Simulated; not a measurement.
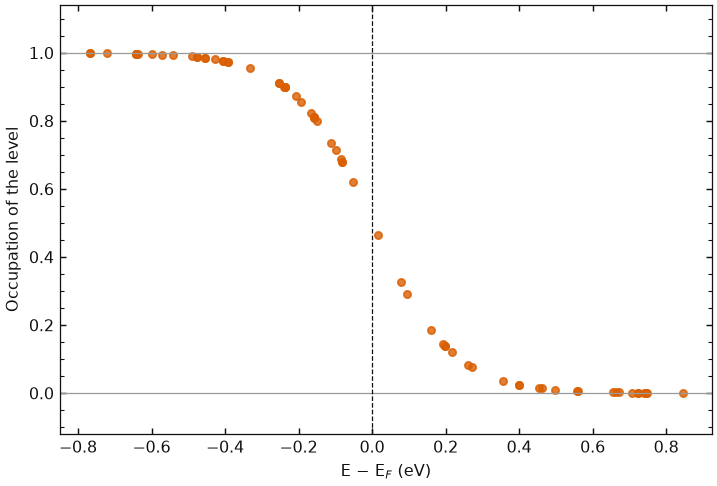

Occupations of the one-electron levels of the k mesh against their energy, from a run on ErOs₂, space group Fm-3m (No. 225), 3 atoms in the cell, with the program.

> Which smearing scheme was used (Fermi-Dirac, Gaussian, Methfessel-Paxton or cold), and about what width?

Fermi-Dirac smearing with a width of 0.11 eV. The occupations stay between 0 and 1 and have long exponential tails; the slope at the Fermi level is 1/(4 × width).

Run time: the run behind this (3 atoms in its input) took 74 s of wall time on one thread of Arm Neoverse V2, with a peak memory of 0.51 GiB. The host was shared, and the program was a development build.
